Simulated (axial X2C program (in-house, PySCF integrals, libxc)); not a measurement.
**Relativistic diatomic calculation, with input and output: ScP⁺**

ScP⁺, single determinant with M_S = 1/2 and |Λ| = 1. Computed at this level: PBE0, spin-free X2C-1e, Sc dyall-cv3z, P dyall-v3z (cores contracted) (axial X2C program (in-house, PySCF integrals, libxc)).

The input:
```
{"zs": [21, 15], "q": 1, "bas": ["dyall-cv3z", "dyall-v3z"], "levels": ["PBE0", "HF", "BHandHLYP"], "cc": true, "r0": 2.18, "thr": -2.0, "nmax": 90, "npts": 10, "nst": 2, "ntry": 6}
```

The line is the task of a batch: nuclear charges, charge, bases, the levels to run, a first guess of the distance and further settings. This report covers PBE0 without spin-orbit coupling. The log is that of the reference distance 2.26 Å, started from orbitals converged before.

Hardware: 1 thread of AMD EPYC (Zen 3), 24 GiB of memory available, shared host.

Launched within a batch (the task file carries these settings):
```bash
python <driver script> task.json out
```

Log:
```
spin-free X2C-1e  PBE0
basis functions 177  fitting functions 978  grid points 5082
iter        total energy     max residual
   1      -1105.827457644     4.87e-05
   2      -1105.827457697     4.55e-05
   3      -1105.827457719     2.60e-05
   4      -1105.827457729     1.19e-05
   5      -1105.827457732     3.72e-06
converged
one-electron -1658.87573062  Coulomb 541.41085113  exact exchange -15.21411757  xc functional -46.90546132  nuclear repulsion 73.75700064
```

The points of the curve:

| R (Å) | E (hartree) | dipole (D; origin at the first atom, positive when the second is positive) | highest filled (eV) | lowest empty (eV) |
| --- | --- | --- | --- | --- |
| 1.966 | −1105.793266 | −2.57 | −11.27 | −9.40 |
| 2.057 | −1105.813639 | −2.75 | −11.30 | −9.17 |
| 2.124 | −1105.822266 | −2.83 | −11.18 | −9.02 |
| 2.192 | −1105.826504 | −2.88 | −11.02 | −8.87 |
| 2.260 | −1105.827458 | −2.87 | −10.89 | −8.73 |
| 2.339 | −1105.826162 | −2.76 | −10.85 | −8.56 |
| 2.418 | −1105.823729 | −2.61 | −10.87 | −8.41 |
| 2.520 | −1105.819548 | −2.44 | −10.93 | −8.26 |
| 2.644 | −1105.813199 | −2.24 | −10.93 | −8.13 |
| 2.825 | −1105.802513 | −1.85 | −10.78 | −8.07 |

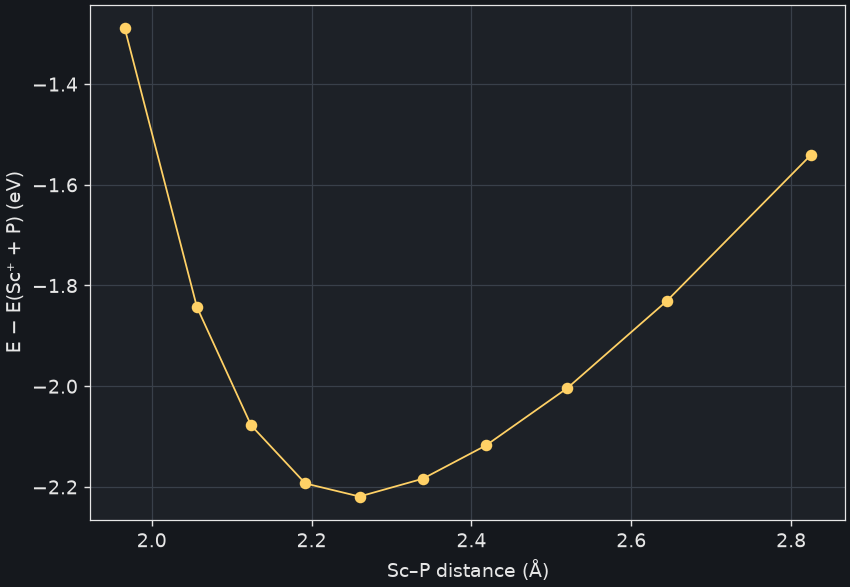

*Energy at 10 bond lengths, for one set of occupations held fixed; the line joins the points.*

The lowest point is at 2.26 Å; the points are too few or too rough near it for spectroscopic constants. The lowest point lies 2.22 eV below Sc⁺ + P.

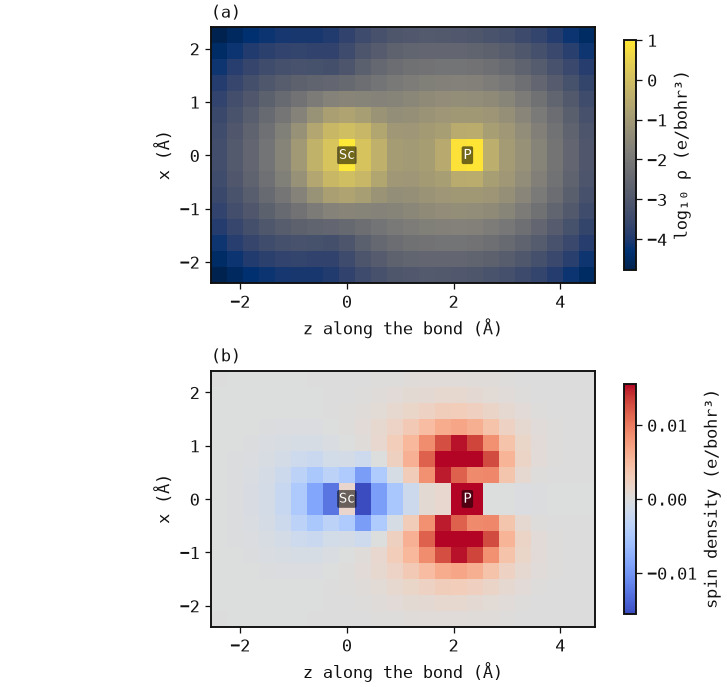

*(a) electron density on a logarithmic scale; (b) spin density, in a plane that holds the axis, at 2.26 Å, on points 0.3 Å apart (one half computed, the other mirrored); the structure near the nuclei is finer than these points.*

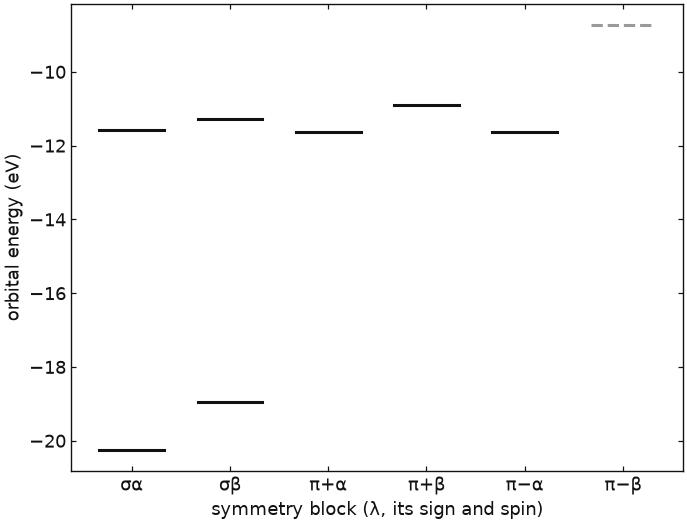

*Orbital energies near the frontier at 2.26 Å, filled (solid) and empty (dashed); a label such as π−α means λ = −1 and α spin.*

The highest filled orbital (π+β; 56 % Sc d, 37 % P p) lies at −10.89 eV, the lowest empty one (π−β; 48 % Sc d, 43 % P p) at −8.73 eV.

Summary:

```tsv
quantity	value
outcome	converged
largest ⟨S²⟩ along the curve	1.70
wall time	10 s
peak memory	0.94 GiB
```

Remarks:

⟨S²⟩ reaches 1.70 where a pure state of this multiplicity has 0.75, so the determinant is spin-contaminated. To bear in mind: curve is not smooth near the minimum.
